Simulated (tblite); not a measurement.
## Run report: C2H18O2Si6, geometry relaxation (part 1 of 2)

The run: geometry relaxation of C2H18O2Si6, SMILES C[Si@H]([SiH3])[Si@H](O[SiH3])[Si@@H](C)O[SiH3]. Method and program: GFN2-xTB geometry optimisation, gas phase (tblite 0.8.0).

The run did not end well.

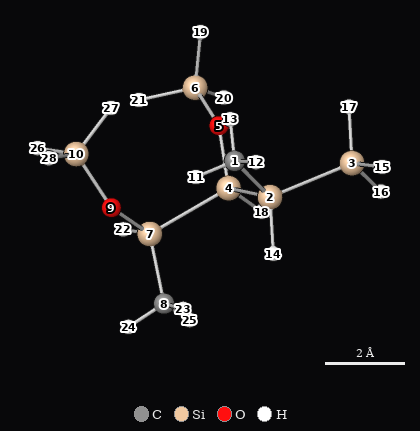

**Figure 1.** The structure as given in the input (ball-and-stick view, seen at a tilt; atoms are numbered from 1 in the order of the input). Bond lengths as drawn: C–H 1.09 to 1.11 Å, C–Si 1.83 to 1.85 Å, H–Si 1.48 to 1.50 Å, O–Si 1.65 to 1.66 Å and Si–Si 2.29 to 2.34 Å.

Input file
```
{"job": {"xc": "GFN2-xTB", "basis": "xTB", "kind": "relax"}, "charge": 0, "multiplicity": 1}
C     -1.882100    -0.305800    -1.752500
Si    -1.465300    -1.422000    -0.364100
Si    -3.307800    -1.834200     0.935200
Si     0.059900    -0.415100     1.038900
O     -0.482100     1.081000     1.497400
Si    -0.052300     2.354100     2.457400
Si     2.081200    -0.278100    -0.123200
C      2.647400    -1.987800    -0.539300
O      1.921500     0.689200    -1.452800
Si     1.711600     2.289700    -1.836600
H     -1.026500    -0.116500    -2.393800
H     -2.674000    -0.741900    -2.383200
H     -2.262200     0.667800    -1.388300
H     -0.897400    -2.706700    -0.881500
H     -4.366700    -2.488000     0.114100
H     -2.976700    -2.719800     2.083800
H     -3.875500    -0.556100     1.463300
H      0.252100    -1.256800     2.266800
H     -1.093800     3.405200     2.397200
H      0.110500     1.884300     3.862900
H      1.237700     2.913800     1.981600
H      3.079900     0.343600     0.786900
H      1.948200    -2.480400    -1.211400
H      3.612000    -1.976500    -1.036700
H      2.738800    -2.610800     0.354500
H      2.814500     3.087800    -1.259300
H      0.423600     2.766800    -1.291300
H      1.702700     2.440500    -3.311900
```

The first line tells a small driver script what to run in tblite; the rest is the geometry in Å.

Hardware: 1 CPU thread, shared host.

Launched with:
```bash
OMP_NUM_THREADS=1 python <driver script> task.json out
```

Log
```
step      E/eV     max force
  0    -874.49226    2.006
  1    -874.65147    0.750
  2    -874.71516    0.410
  3    -874.76162    0.468
  4    -874.79382    0.537
  5    -874.83592    0.456
  6    -874.87660    0.507
  7    -874.91711    0.638
  8    -874.94722    0.442
  9    -874.96943    0.287
 10    -874.98662    0.254
 11    -875.00048    0.232
 12    -875.01399    0.252
 13    -875.02830    0.269
 14    -875.04100    0.255
 15    -875.05002    0.191
 16    -875.05564    0.148
 17    -875.05960    0.123
 18    -875.06316    0.128
 19    -875.06674    0.146
 20    -875.07063    0.170
 21    -875.07501    0.150
 22    -875.07961    0.146
 23    -875.08377    0.127
 24    -875.08733    0.137
 25    -875.09095    0.148
 26    -875.09532    0.145
 27    -875.10024    0.141
 28    -875.10480    0.164
 29    -875.10850    0.193
 30    -875.11172    0.156
 31    -875.11502    0.141
 32    -875.11836    0.155
 33    -875.12122    0.124
 34    -875.12340    0.117
 35    -875.12530    0.079
 36    -875.12748    0.106
 37    -875.13005    0.129
 38    -875.13246    0.113
 39    -875.13427    0.093
 40    -875.13571    0.090
 41    -875.13727    0.090
 42    -875.13921    0.121
 43    -875.14131    0.123
 44    -875.14309    0.095
 45    -875.14448    0.069
 46    -875.14582    0.077
 47    -875.14729    0.091
 48    -875.14889    0.096
 49    -875.15058    0.112
 50    -875.15234    0.111
 51    -875.15405    0.089
 52    -875.15556    0.078
 53    -875.15686    0.084
 54    -875.15799    0.093
 55    -875.15898    0.082
 56    -875.15990    0.104
 57    -875.16077    0.075
 58    -875.16168    0.062
 59    -875.16225    0.051
 60    -875.16298    0.051
 61    -875.16366    0.059
 62    -875.16457    0.075
 63    -875.16569    0.079
 64    -875.16689    0.066
 65    -875.16780    0.060
 66    -875.16844    0.051
 67    -875.16910    0.071
 68    -875.17009    0.082
 69    -875.17144    0.101
 70    -875.17278    0.095
 71    -875.17368    0.067
 72    -875.17424    0.061
 73    -875.17464    0.053
 74    -875.17498    0.054
 75    -875.17531    0.040
 76    -875.17562    0.033
 77    -875.17562    0.033
 78    -875.17577    0.030
 79    -875.17615    0.029
 80    -875.17628    0.033
 81    -875.17663    0.036
 82    -875.17688    0.033
 83    -875.17722    0.036
 84    -875.17757    0.040
 85    -875.17794    0.042
 86    -875.17827    0.048
 87    -875.17857    0.038
 88    -875.17889    0.046
 89    -875.17923    0.043
 90    -875.17960    0.048
 91    -875.18003    0.060
 92    -875.18051    0.055
 93    -875.18097    0.044
 94    -875.18129    0.029
 95    -875.18151    0.030
 96    -875.18172    0.031
 97    -875.18203    0.054
 98    -875.18242    0.062
 99    -875.18279    0.046
100    -875.18305    0.031
101    -875.18323    0.032
102    -875.18340    0.036
103    -875.18359    0.034
104    -875.18378    0.038
105    -875.18396    0.039
106    -875.18414    0.036
107    -875.18432    0.035
108    -875.18448    0.042
109    -875.18465    0.047
110    -875.18484    0.045
111    -875.18505    0.032
112    -875.18524    0.034
113    -875.18540    0.032
114    -875.18554    0.029
115    -875.18570    0.031
116    -875.18586    0.034
117    -875.18603    0.034
118    -875.18621    0.038
119    -875.18640    0.038
120    -875.18655    0.029
121    -875.18667    0.027
122    -875.18678    0.024
123    -875.18692    0.033
124    -875.18712    0.039
125    -875.18736    0.038
126    -875.18754    0.031
127    -875.18767    0.024
128    -875.18779    0.025
129    -875.18791    0.028
130    -875.18805    0.026
131    -875.18820    0.026
132    -875.18837    0.028
133    -875.18857    0.034
134    -875.18880    0.035
135    -875.18898    0.028
136    -875.18910    0.024
137    -875.18919    0.027
138    -875.18933    0.031
139    -875.18953    0.036
140    -875.18977    0.036
141    -875.18999    0.031
142    -875.19018    0.028
143    -875.19040    0.034
144    -875.19067    0.049
145    -875.19099    0.045
146    -875.19132    0.048
147    -875.19164    0.049
148    -875.19201    0.049
149    -875.19266    0.053
150    -875.19319    0.056
151    -875.19355    0.048
152    -875.19385    0.037
153    -875.19414    0.049
154    -875.19447    0.045
155    -875.19482    0.056
156    -875.19518    0.042
157    -875.19555    0.036
158    -875.19591    0.044
159    -875.19609    0.042
160    -875.19628    0.030
161    -875.19634    0.020
162    -875.19642    0.019
163    -875.19650    0.034
164    -875.19668    0.051
165    -875.19684    0.047
166    -875.19696    0.022
167    -875.19703    0.017
168    -875.19709    0.025
169    -875.19720    0.045
170    -875.19737    0.056
171    -875.19758    0.047
172    -875.19778    0.027
173    -875.19795    0.028
174    -875.19813    0.037
175    -875.19837    0.047
176    -875.19861    0.037
177    -875.19880    0.027
178    -875.19897    0.031
179    -875.19917    0.035
180    -875.19942    0.041
181    -875.19968    0.049
182    -875.19995    0.033
183    -875.20020    0.026
184    -875.20044    0.034
185    -875.20071    0.047
186    -875.20112    0.050
187    -875.20152    0.048
188    -875.20190    0.041
189    -875.20217    0.035
190    -875.20236    0.025
191    -875.20248    0.024
192    -875.20260    0.026
193    -875.20276    0.031
194    -875.20295    0.036
195    -875.20310    0.026
196    -875.20319    0.020
197    -875.20325    0.029
198    -875.20335    0.026
199    -875.20359    0.027
200    -875.20371    0.022
201    -875.20382    0.018
202    -875.20388    0.017
203    -875.20394    0.017
204    -875.20402    0.016
205    -875.20412    0.026
206    -875.20424    0.028
207    -875.20435    0.023
208    -875.20443    0.017
209    -875.20450    0.019
210    -875.20458    0.025
211    -875.20466    0.025
212    -875.20474    0.019
213    -875.20481    0.021
214    -875.20490    0.029
215    -875.20501    0.035
216    -875.20513    0.032
217    -875.20525    0.024
218    -875.20535    0.025
219    -875.20546    0.031
220    -875.20559    0.032
221    -875.20570    0.028
222    -875.20579    0.018
223    -875.20585    0.017
224    -875.20590    0.020
225    -875.20596    0.021
226    -875.20601    0.016
227    -875.20605    0.013
228    -875.20609    0.014
229    -875.20612    0.017
230    -875.20617    0.019
231    -875.20621    0.015
232    -875.20624    0.011
233    -875.20626    0.010
234    -875.20628    0.013
235    -875.20630    0.016
236    -875.20633    0.018
237    -875.20637    0.018
238    -875.20641    0.019
239    -875.20645    0.018
240    -875.20649    0.017
241    -875.20654    0.017
242    -875.20659    0.018
243    -875.20665    0.019
244    -875.20670    0.017
245    -875.20677    0.019
246    -875.20686    0.028
247    -875.20697    0.030
248    -875.20708    0.024
249    -875.20716    0.020
250    -875.20721    0.016
251    -875.20725    0.014
252    -875.20730    0.017
253    -875.20736    0.019
254    -875.20741    0.020
255    -875.20746    0.016
256    -875.20751    0.015
257    -875.20757    0.018
258    -875.20763    0.020
259    -875.20769    0.018
260    -875.20775    0.013
261    -875.20779    0.016
262    -875.20784    0.017
263    -875.20789    0.021
264    -875.20794    0.016
265    -875.20797    0.013
266    -875.20800    0.015
267    -875.20803    0.018
268    -875.20806    0.019
269    -875.20809    0.015
270    -875.20812    0.010
271    -875.20814    0.009
272    -875.20816    0.014
273    -875.20818    0.013
274    -875.20819    0.007
275    -875.20820    0.010
276    -875.20822    0.011
277    -875.20824    0.017
278    -875.20827    0.017
279    -875.20829    0.011
280    -875.20831    0.008
281    -875.20833    0.009
282    -875.20834    0.012
283    -875.20836    0.012
284    -875.20838    0.010
285    -875.20841    0.012
286    -875.20844    0.017
287    -875.20847    0.018
288    -875.20849    0.011
289    -875.20852    0.014
290    -875.20855    0.014
291    -875.20858    0.021
292    -875.20863    0.025
293    -875.20867    0.020
294    -875.20872    0.014
295    -875.20876    0.017
296    -875.20880    0.022
297    -875.20885    0.021
298    -875.20889    0.014
299    -875.20893    0.012
300    -875.20897    0.019
301    -875.20903    0.029
302    -875.20910    0.034
303    -875.20917    0.026
304    -875.20922    0.013
305    -875.20926    0.013
306    -875.20931    0.023
307    -875.20937    0.030
308    -875.20944    0.026
309    -875.20950    0.017
310    -875.20956    0.022
311    -875.20962    0.030
312    -875.20969    0.028
313    -875.20976    0.020
314    -875.20982    0.015
315    -875.20988    0.021
316    -875.20993    0.025
317    -875.20998    0.019
318    -875.21002    0.012
319    -875.21005    0.015
320    -875.21009    0.018
321    -875.21012    0.016
322    -875.21014    0.011
323    -875.21015    0.011
324    -875.21017    0.013
325    -875.21019    0.011
326    -875.21021    0.010
327    -875.21022    0.010
328    -875.21024    0.011
329    -875.21026    0.014
330    -875.21029    0.015
331    -875.21031    0.014
332    -875.21034    0.011
333    -875.21037    0.011
334    -875.21039    0.009
335    -875.21041    0.009
336    -875.21043    0.013
337    -875.21047    0.018
338    -875.21051    0.021
339    -875.21056    0.016
340    -875.21058    0.010
341    -875.21060    0.008
342    -875.21062    0.010
343    -875.21064    0.014
344    -875.21067    0.015
345    -875.21069    0.010
346    -875.21071    0.009
347    -875.21073    0.010
348    -875.21075    0.012
349    -875.21077    0.010
350    -875.21078    0.008
351    -875.21080    0.012
352    -875.21083    0.015
353    -875.21087    0.016
354    -875.21090    0.010
355    -875.21091    0.007
356    -875.21093    0.009
357    -875.21095    0.014
358    -875.21097    0.014
359    -875.21099    0.011
360    -875.21101    0.008
361    -875.21103    0.010
362    -875.21105    0.013
363    -875.21109    0.016
364    -875.21113    0.018
365    -875.21118    0.014
366    -875.21122    0.014
367    -875.21126    0.012
368    -875.21129    0.012
369    -875.21134    0.018
370    -875.21138    0.022
371    -875.21141    0.020
372    -875.21144    0.011
373    -875.21147    0.010
374    -875.21151    0.017
375    -875.21156    0.025
376    -875.21161    0.021
377    -875.21165    0.011
378    -875.21167    0.010
379    -875.21169    0.017
380    -875.21172    0.022
381    -875.21176    0.022
382    -875.21179    0.012
383    -875.21181    0.008
384    -875.21182    0.008
385    -875.21184    0.010
386    -875.21186    0.010
387    -875.21187    0.007
388    -875.21188    0.006
389    -875.21189    0.007
390    -875.21190    0.010
391    -875.21191    0.010
392    -875.21192    0.007
393    -875.21192    0.006
394    -875.21193    0.007
395    -875.21194    0.008
396    -875.21194    0.007
397    -875.21195    0.008
398    -875.21197    0.009
399    -875.21198    0.009
400    -875.21200    0.010
401    -875.21202    0.010
402    -875.21204    0.010
403    -875.21206    0.009
404    -875.21209    0.013
405    -875.21212    0.014
406    -875.21217    0.016
407    -875.21221    0.017
408    -875.21225    0.014
409    -875.21230    0.015
410    -875.21234    0.014
411    -875.21236    0.010
412    -875.21238    0.011
413    -875.21240    0.010
414    -875.21246    0.014
415    -875.21250    0.013
416    -875.21255    0.014
417    -875.21258    0.013
418    -875.21260    0.014
```

Cost: the GFN2-xTB geometry optimisation behind this (28 atoms in its input) lasted 11 s of wall time on one thread of Arm Neoverse V1. The machine was shared with other jobs.
